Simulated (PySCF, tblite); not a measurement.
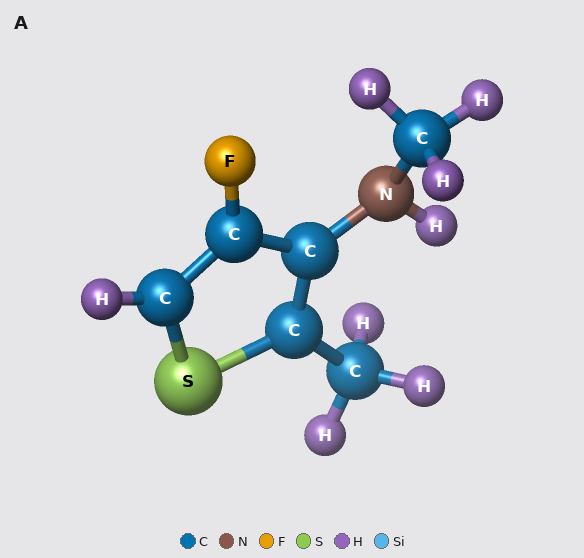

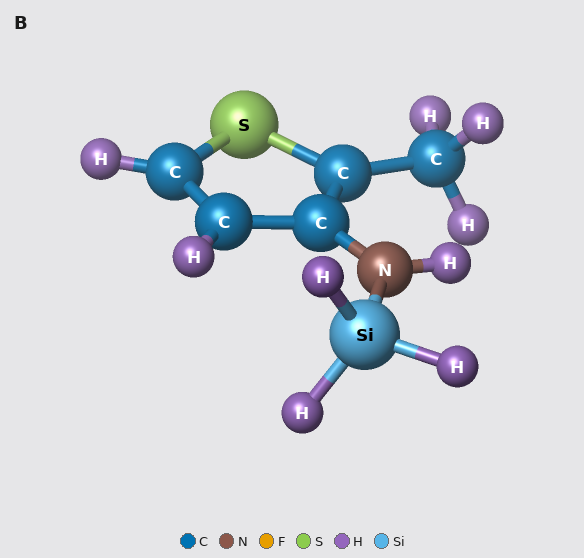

Two related species, optimised with GFN2-xTB; properties computed with PySCF 2.14.0. Both: charge 0, singlet.

Question: Identify both.

Answer: A is C6H8FNS (CNc1c(F)csc1C), B is C5H9NSSi (Cc1sccc1N[SiH3]).

Compare them. With PBE0/pcSseg-1: dipole moment (D), HOMO–LUMO gap (eV), HOMO energy (Kohn–Sham orbital) (eV), shielding of N (ppm), Hirshfeld charge of N (e), IAO charge of N (e). With GFN2-xTB: mean N–C length (Å), mean N–H length (Å).

```json
{"quantity": "dipole moment (D)", "A": "2.15", "B": "1.32"}
{"quantity": "HOMO–LUMO gap (eV)", "A": "5.54", "B": "5.56"}
{"quantity": "HOMO energy (Kohn–Sham orbital) (eV)", "A": "−5.66", "B": "−5.64"}
{"quantity": "shielding of N (ppm)", "A": "199.9", "B": "216.4"}
{"quantity": "Hirshfeld charge of N (e)", "A": "−0.14", "B": "−0.22"}
{"quantity": "IAO charge of N (e)", "A": "−0.35", "B": "−0.62"}
{"quantity": "mean N–C length (Å)", "A": "1.416", "B": "1.381"}
{"quantity": "mean N–H length (Å)", "A": "1.011", "B": "1.008"}
```

Each is one conformer, and GFN2-xTB frequency runs at these geometries show minima.

The geometry is semi-empirical. Around Si such bond lengths and angles can be off by a tenth of an ångström or more and by several degrees, and values that hang on the shape move with them.

Wall times with 17 atoms in the input: PBE0/pcSseg-1 NMR shielding in PySCF (2 runs), 34 to 44 s each. They ran on one thread of Arm Neoverse V1. The hosts were shared with other jobs.
